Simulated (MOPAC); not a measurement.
# GeBH$_{3}$O$_{2}$: frequency calculation (part 1 of 2)

System: GeBH$_{3}$O$_{2}$.
Method: PM7, closed shell, dispersion built in (MOPAC 23.2.5).

The geometry was optimised with PM7.

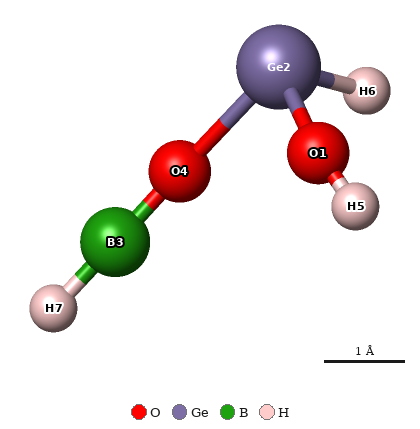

*The input geometry (ball-and-stick view, seen at a tilt; atoms are numbered from 1 in the order of the input). Sticks mark near contacts.*

Bond lengths as drawn: B–H 1.14 Å, B–O 1.20 Å, Ge–H 1.57 Å, Ge–O 1.68 to 1.92 Å and H–O 0.88 Å.

**The input (run.mop)**
```
THERMO FORCE SINGLET PM7 AUX(PRECISION=6) T=10M THREADS=1


O -1.075479 1 0.378815 1 -1.095450 1
Ge 0.024614 1 1.115155 1 -0.054087 1
B 1.046400 1 -1.756683 1 0.447890 1
O 0.686960 1 -0.608859 1 0.456757 1
H -1.831699 1 -0.020652 1 -1.322950 1
H -0.898197 1 1.290261 1 1.198590 1
H 1.408070 1 -2.840501 1 0.497744 1
```

Run on 1 thread of Intel Xeon (Granite Rapids), 128 GiB of memory available, shared host.

Launch command:
```bash
mopac run.mop
```

**The program's output**
```
MOPAC v23.2.5
PM7 CALCULATION RESULTS

 *  PM7        - The PM7 Hamiltonian to be used
 *  SINGLET    - SPIN STATE DEFINED AS A SINGLET
 *  FORCE      - FORCE CALCULATION SPECIFIED
 *  THREADS=1  - MULTI-THREADING NOT USED
 *  AUX        - OUTPUT AUXILIARY INFORMATION
 *  THERMO     - THERMODYNAMIC QUANTITIES TO BE CALCULATED
THERMO FORCE SINGLET PM7 AUX(PRECISION=6) T=10M THREADS=1

   ATOM   CHEMICAL          X               Y               Z
  NUMBER   SYMBOL      (ANGSTROMS)     (ANGSTROMS)     (ANGSTROMS)

     1       O         -1.07547900  *   0.37881500  *  -1.09545000  *
     2      Ge          0.02461400  *   1.11515500  *  -0.05408700  *
     3       B          1.04640000  *  -1.75668300  *   0.44789000  *
     4       O          0.68696000  *  -0.60885900  *   0.45675700  *
     5       H         -1.83169900  *  -0.02065200  *  -1.32295000  *
     6       H         -0.89819700  *   1.29026100  *   1.19859000  *
     7       H          1.40807000  *  -2.84050100  *   0.49774400  *

          CARTESIAN COORDINATES

    NO.       ATOM           X           Y           Z

     1         O         -1.0755      0.3788     -1.0955
     2        Ge          0.0246      1.1152     -0.0541
     3         B          1.0464     -1.7567      0.4479
     4         O          0.6870     -0.6089      0.4568
     5         H         -1.8317     -0.0207     -1.3230
     6         H         -0.8982      1.2903      1.1986
     7         H          1.4081     -2.8405      0.4977

           Empirical Formula: H3 O2 Ge B  =     7 atoms

      MOLECULAR POINT GROUP   :   C1

 SINGLET STATE CALCULATION

      RHF CALCULATION, NO. OF DOUBLY OCCUPIED LEVELS = 11

          HEAT OF FORMATION =     -96.018834 KCALS/MOLE

          CARTESIAN COORDINATE DERIVATIVES

   NUMBER  ATOM         X            Y            Z

     1       O      0.002683     0.001423     0.003652
     2      Ge      0.000715     0.002808    -0.001921
     3       B     -0.002354    -0.006803    -0.006252
     4       O     -0.000937    -0.003246     0.003044
     5       H     -0.003598    -0.001216    -0.001994
     6       H      0.001438     0.000440     0.000256
     7       H      0.002051     0.006592     0.003213

 DIPOLE           X         Y         Z       TOTAL
 POINT-CHG.     2.117     5.393    -0.351     5.804
 HYBRID        -1.473    -0.315    -1.548     2.160
 SUM            0.644     5.078    -1.900     5.460

          GRADIENT NORM =   0.01500

          MOLECULAR WEIGHT =  118.42

          ROTATIONAL CONSTANTS IN CM(-1)

          A =    0.36823964   B =    0.11794596   C =    0.09186944

           PRINCIPAL MOMENTS OF INERTIA IN UNITS OF 10**(-40)*GRAM-CM**2

          A =       76.0178   B =      237.3354   C =      304.7015

          ORIENTATION OF MOLECULE IN FORCE CALCULATION

    NO.       ATOM         X         Y         Z

     1          O      -1.4074   -0.5729    0.0324
     2         Ge       0.2769   -0.5729    0.0324
     3          B      -0.0009    2.5038    0.0324
     4          O       0.2716    1.3391   -0.0940
     5          H      -2.2167   -0.5614   -0.3257
     6          H       0.5252   -0.8161   -1.4943
     7          H      -0.2077    3.6250    0.1222

    FIRST DERIVATIVES WILL BE USED IN THE CALCULATION OF SECOND DERIVATIVES

          ESTIMATED TIME TO COMPLETE CALCULATION =        0.00 SECONDS

    FOR POINT-GROUP C1   THERE ARE   1 UNIQUE SYMMETRY FUNCTIONS.

 STEP:   1 TIME =     0.00 SECS, INTEGRAL =      0.00 TIME LEFT:    600.00
 STEP:   2 TIME =     0.00 SECS, INTEGRAL =      0.00 TIME LEFT:    600.00
 STEP:   3 TIME =     0.00 SECS, INTEGRAL =      0.00 TIME LEFT:    600.00
 STEP:   4 TIME =     0.00 SECS, INTEGRAL =      0.01 TIME LEFT:    599.99
 STEP:   5 TIME =     0.00 SECS, INTEGRAL =      0.01 TIME LEFT:    599.99
 STEP:   6 TIME =     0.00 SECS, INTEGRAL =      0.01 TIME LEFT:    599.99
 STEP:   7 TIME =     0.00 SECS, INTEGRAL =      0.01 TIME LEFT:    599.99
 STEP:   8 TIME =     0.00 SECS, INTEGRAL =      0.01 TIME LEFT:    599.99
 STEP:   9 TIME =     0.00 SECS, INTEGRAL =      0.02 TIME LEFT:    599.98
 STEP:  10 TIME =     0.00 SECS, INTEGRAL =      0.02 TIME LEFT:    599.98
 STEP:  11 TIME =     0.00 SECS, INTEGRAL =      0.02 TIME LEFT:    599.98
 STEP:  12 TIME =     0.00 SECS, INTEGRAL =      0.02 TIME LEFT:    599.98
 STEP:  13 TIME =     0.00 SECS, INTEGRAL =      0.02 TIME LEFT:    599.98
 STEP:  14 TIME =     0.00 SECS, INTEGRAL =      0.02 TIME LEFT:    599.98
 STEP:  15 TIME =     0.00 SECS, INTEGRAL =      0.02 TIME LEFT:    599.98
 STEP:  16 TIME =     0.00 SECS, INTEGRAL =      0.02 TIME LEFT:    599.98
 STEP:  17 TIME =     0.00 SECS, INTEGRAL =      0.03 TIME LEFT:    599.97
 STEP:  18 TIME =     0.00 SECS, INTEGRAL =      0.03 TIME LEFT:    599.97
 STEP:  19 TIME =     0.00 SECS, INTEGRAL =      0.03 TIME LEFT:    599.97
 STEP:  20 TIME =     0.00 SECS, INTEGRAL =      0.03 TIME LEFT:    599.97
 STEP:  21 TIME =     0.00 SECS, INTEGRAL =      0.04 TIME LEFT:    599.96

(To convert to Hartree/Bohr^2, multiply by (10^(-21) x N x a0^2)/(4.184 x 627.51) =  0.0642)

           FORCE MATRIX IN MILLIDYNES/ANGSTROM

                  O  1      Ge  2       B  3       O  4       H  5       H  6
 ------------------------------------------------------------------------------
     O    1   6.898460
    Ge    2   2.892286   4.527060
     B    3   0.124203   0.715314  14.262818
     O    4   0.303507   0.811413   9.600796  10.522488
     H    5   4.073296   0.476207   0.040158   0.072464   4.487643
     H    6   0.283470   1.784180   0.022781   0.181771   0.070749   1.894868
     H    7   0.012200   0.030018   4.015199   0.247574   0.006386   0.013097

                  H  7
 ------------------
     H    7   4.135637

          HEAT OF FORMATION =     -96.018834 KCALS/MOLE

          ZERO POINT ENERGY      19.938 KCAL/MOL

           NORMAL COORDINATE ANALYSIS (Total motion = 1 Angstrom)

   Root No.       1         2         3         4         5         6         7         8

                 1 A       2 A       3 A       4 A       5 A       6 A       7 A       8 A

                 101.8     170.5     245.0     351.9     409.0     495.5     539.2     620.1

           1    0.0056    0.0016   -0.0264    0.0093    0.0300    0.0084   -0.0254    0.1431
           2    0.1583   -0.0042   -0.1142   -0.0044   -0.0047   -0.0453    0.0287    0.0201
           3    0.0049    0.0093    0.0089   -0.0206   -0.0728    0.0114   -0.0037    0.0300
           4    0.0126    0.0008   -0.0288   -0.0008   -0.0010   -0.0033    0.0061   -0.0409
           5   -0.0214   -0.0096    0.0283   -0.0777    0.0078   -0.0003   -0.0058   -0.0042
           6   -0.0013   -0.0155   -0.0025    0.0087    0.0079    0.0048    0.0087   -0.0084
           7   -0.1500   -0.0035   -0.0492   -0.0294    0.0034    0.0030    0.0005    0.0021
           8   -0.0669    0.0314   -0.0331    0.1930   -0.0235   -0.0046   -0.0150   -0.0002
           9   -0.0006   -0.1132   -0.0029    0.0148    0.0029    0.0063    0.0052    0.0033
          10    0.0597    0.0013    0.2139    0.0298   -0.0096    0.0008   -0.0024   -0.0000
          11   -0.0198    0.0050    0.0216    0.2142   -0.0235   -0.0023   -0.0091    0.0007
          12    0.0020    0.1594    0.0012   -0.0425   -0.0098   -0.0303   -0.0340   -0.0041
          13    0.0088   -0.0224   -0.0500   -0.0665   -0.2716    0.0586   -0.0298    0.1151
          14    0.2037    0.0630   -0.1914    0.0088    0.1285    0.5528   -0.2807   -0.1332
          15   -0.0007    0.0720    0.0613    0.1684    0.7029   -0.0971    0.0006    0.0529
          16   -0.0173   -0.0318   -0.0358   -0.0576   -0.0310    0.0443   -0.0175    0.5641
          17   -0.0417    0.2260    0.0531    0.0111    0.0338    0.2891    0.5566    0.1076
          18   -0.0038   -0.0642   -0.0080   -0.0395   -0.0221   -0.0325   -0.1062    0.1224
          19   -0.3255   -0.0096   -0.2858   -0.1253    0.0170   -0.0445    0.0416   -0.0258
          20   -0.0988    0.0497   -0.0768    0.1739   -0.0242   -0.0142   -0.0094   -0.0037
          21   -0.0053   -0.3556   -0.0019    0.0850    0.0320    0.0162    0.0244   -0.0177

   Root No.       9        10        11        12        13        14        15

                 9 A      10 A      11 A      12 A      13 A      14 A      15 A

                 675.2     678.2     697.6    1572.8    1787.3    2781.2    2821.5

           1   -0.0045    0.0021   -0.1226    0.0014   -0.0034    0.0010   -0.0506
           2   -0.0068   -0.0021   -0.0019    0.0021    0.0002   -0.0001    0.0007
           3    0.0027    0.0045    0.0229   -0.0015   -0.0051    0.0004   -0.0192
           4    0.0003   -0.0009    0.0206    0.0004    0.0037   -0.0000   -0.0008
           5   -0.0010   -0.0002   -0.0018   -0.0007   -0.0029    0.0002   -0.0001
           6   -0.0010   -0.0002   -0.0085   -0.0003   -0.0114   -0.0000   -0.0003
           7   -0.1154   -0.0438    0.0096   -0.0646    0.0012    0.0193    0.0005
           8   -0.0229    0.0032    0.0087    0.2832   -0.0045   -0.0995   -0.0030
           9    0.0402   -0.1257   -0.0006    0.0304   -0.0014   -0.0085   -0.0002
          10    0.0368    0.0136   -0.0012    0.0459   -0.0010   -0.0030    0.0001
          11    0.0157   -0.0015    0.0039   -0.2171    0.0061    0.0131    0.0013
          12   -0.0124    0.0373    0.0019   -0.0225   -0.0004    0.0015    0.0000
          13   -0.0069    0.0093   -0.1519    0.0055   -0.0004   -0.0181    0.8465
          14    0.0524    0.0270    0.0416   -0.0076   -0.0039    0.0005   -0.0129
          15    0.0091   -0.0141    0.1015    0.0092    0.0184   -0.0072    0.3329
          16    0.0565    0.0323    0.5820   -0.0154   -0.2074   -0.0002    0.0101
          17   -0.0180    0.0211   -0.0308    0.0174    0.1681    0.0001   -0.0013
          18    0.0162    0.0017    0.1177    0.0367    0.9042    0.0009   -0.0089
          19    0.6555    0.2453   -0.0534   -0.0778    0.0010   -0.1569   -0.0033
          20    0.1423   -0.0105   -0.0029    0.4161   -0.0084    0.8459    0.0171
          21   -0.2281    0.7090    0.0038    0.0327    0.0023    0.0683    0.0014

           MASS-WEIGHTED COORDINATE ANALYSIS (NORMAL COORDINATES)

   Root No.       1         2         3         4         5         6         7         8

                 1 A       2 A       3 A       4 A       5 A       6 A       7 A       8 A

                 101.8     170.5     245.0     351.9     409.0     495.5     539.2     620.1

           1    0.0227    0.0070   -0.0943    0.0283    0.1416    0.0491   -0.1493    0.6174
           2    0.6454   -0.0188   -0.4080   -0.0133   -0.0221   -0.2661    0.1686    0.0868
           3    0.0199    0.0420    0.0316   -0.0627   -0.3432    0.0667   -0.0216    0.1295
           4    0.1094    0.0075   -0.2195   -0.0050   -0.0105   -0.0410    0.0768   -0.3760
           5   -0.1863   -0.0923    0.2157   -0.5024    0.0782   -0.0037   -0.0726   -0.0383
           6   -0.0113   -0.1496   -0.0191    0.0566    0.0790    0.0600    0.1083   -0.0772
           7   -0.5028   -0.0129   -0.1444   -0.0734    0.0133    0.0144    0.0023    0.0073
           8   -0.2242    0.1168   -0.0973    0.4817   -0.0911   -0.0223   -0.0722   -0.0006
           9   -0.0019   -0.4218   -0.0084    0.0368    0.0112    0.0304    0.0253    0.0116
          10    0.2433    0.0059    0.7642    0.0905   -0.0453    0.0048   -0.0142   -0.0001
          11   -0.0806    0.0226    0.0770    0.6504   -0.1106   -0.0136   -0.0532    0.0031
          12    0.0083    0.7227    0.0044   -0.1290   -0.0460   -0.1775   -0.1999   -0.0175
          13    0.0090   -0.0255   -0.0449   -0.0507   -0.3213    0.0864   -0.0439    0.1247
          14    0.2085    0.0717   -0.1717    0.0067    0.1520    0.8141   -0.4138   -0.1443
          15   -0.0007    0.0820    0.0550    0.1283    0.8316   -0.1430    0.0009    0.0573
          16   -0.0177   -0.0362   -0.0321   -0.0439   -0.0366    0.0652   -0.0257    0.6109
          17   -0.0427    0.2572    0.0477    0.0085    0.0400    0.4257    0.8206    0.1166
          18   -0.0039   -0.0731   -0.0072   -0.0301   -0.0261   -0.0478   -0.1565    0.1325
          19   -0.3332   -0.0110   -0.2563   -0.0955    0.0201   -0.0655    0.0613   -0.0279
          20   -0.1011    0.0566   -0.0689    0.1325   -0.0286   -0.0209   -0.0138   -0.0040
          21   -0.0055   -0.4047   -0.0017    0.0648    0.0379    0.0238    0.0360   -0.0191

   Root No.       9        10        11        12        13        14        15

                 9 A      10 A      11 A      12 A      13 A      14 A      15 A

                 675.2     678.2     697.6    1572.8    1787.3    2781.2    2821.5

           1   -0.0216    0.0095   -0.5938    0.0040   -0.0144    0.0044   -0.2155
           2   -0.0325   -0.0092   -0.0091    0.0060    0.0009   -0.0004    0.0031
           3    0.0127    0.0204    0.1110   -0.0044   -0.0215    0.0019   -0.0818
           4    0.0029   -0.0088    0.2127    0.0025    0.0328   -0.0000   -0.0072
           5   -0.0101   -0.0020   -0.0190   -0.0043   -0.0256    0.0019   -0.0005
           6   -0.0105   -0.0017   -0.0873   -0.0020   -0.1020   -0.0001   -0.0023
           7   -0.4506   -0.1624    0.0383   -0.1539    0.0041    0.0683    0.0019
           8   -0.0895    0.0117    0.0347    0.6752   -0.0157   -0.3517   -0.0105
           9    0.1571   -0.4657   -0.0025    0.0725   -0.0048   -0.0302   -0.0007
          10    0.1747    0.0613   -0.0058    0.1332   -0.0042   -0.0131    0.0002
          11    0.0747   -0.0068    0.0187   -0.6296    0.0255    0.0563    0.0057
          12   -0.0589    0.1681    0.0090   -0.0653   -0.0017    0.0063    0.0000
          13   -0.0082    0.0105   -0.1846    0.0040   -0.0004   -0.0195    0.9051
          14    0.0624    0.0306    0.0505   -0.0055   -0.0041    0.0005   -0.0138
          15    0.0109   -0.0159    0.1234    0.0067    0.0194   -0.0078    0.3560
          16    0.0674    0.0366    0.7076   -0.0112   -0.2184   -0.0002    0.0108
          17   -0.0214    0.0238   -0.0374    0.0127    0.1770    0.0001   -0.0014
          18    0.0193    0.0019    0.1431    0.0267    0.9522    0.0010   -0.0095
          19    0.7814    0.2775   -0.0649   -0.0566    0.0010   -0.1693   -0.0036
          20    0.1696   -0.0119   -0.0036    0.3030   -0.0089    0.9126    0.0183
          21   -0.2719    0.8022    0.0046    0.0238    0.0025    0.0737    0.0015

          DESCRIPTION OF VIBRATIONS

 VIBRATION          1    1A          ATOM PAIR     ENERGY CONTRIBUTION    RADIAL
 FREQUENCY           101.82         B 3 -- O 4         +42.7% (238.8%)      0.1%
 TRANSITION DIPOLE   0.5211         B 3 -- H 7         +17.2% (151.7%)     18.3%
 TRAVEL (Ang.)       0.4056         O 1 -- Ge2         +16.7% (149.5%)      1.1%
 REDUCED MASS        4.0257         Ge2 -- O 4         +15.2% (142.6%)     36.5%
 EFFECTIVE MASS     57.9176
 FORCE CONSTANT      0.0246

 VIBRATION          2    2A          ATOM PAIR     ENERGY CONTRIBUTION    RADIAL
 FREQUENCY           170.49         B 3 -- O 4         +51.4% (172.3%)      0.0%
 TRANSITION DIPOLE   0.5901         Ge2 -- O 4         +23.3% (115.9%)      0.4%
 TRAVEL (Ang.)       0.2849         B 3 -- H 7         +12.8% ( 86.0%)     85.9%
 REDUCED MASS        4.8732         Ge2 -- H 6         +10.1% ( 76.5%)     14.2%
 EFFECTIVE MASS     31.5129
 FORCE CONSTANT      0.0835

 VIBRATION          3    3A          ATOM PAIR     ENERGY CONTRIBUTION    RADIAL
 FREQUENCY           245.03         B 3 -- O 4         +34.3% ( 92.1%)      0.1%
 TRANSITION DIPOLE   0.5693         Ge2 -- O 4         +33.4% ( 90.9%)      2.1%
 TRAVEL (Ang.)       0.2021         B 3 -- H 7         +11.7% ( 53.9%)     17.7%
 REDUCED MASS        6.7375         O 1 -- Ge2         +10.6% ( 51.2%)      3.9%
 EFFECTIVE MASS     24.2432
 FORCE CONSTANT      0.2383

 VIBRATION          4    4A          ATOM PAIR     ENERGY CONTRIBUTION    RADIAL
 FREQUENCY           351.87         Ge2 -- O 4         +41.1% (190.2%)     98.4%
 TRANSITION DIPOLE   1.3494         B 3 -- H 7         +35.9% (177.7%)     91.7%
 TRAVEL (Ang.)       0.1495         B 3 -- O 4         +20.6% (134.6%)     14.3%
 REDUCED MASS        8.5698         Ge2 -- H 6          +1.0% ( 30.0%)      0.0%
 EFFECTIVE MASS     32.9674
 FORCE CONSTANT      0.6252
```

Run time: the MOPAC run behind this (7 atoms in its input) took 0.06 s of wall time on one thread of Intel Xeon 6975P-C (Granite Rapids). The machine was shared with other jobs.
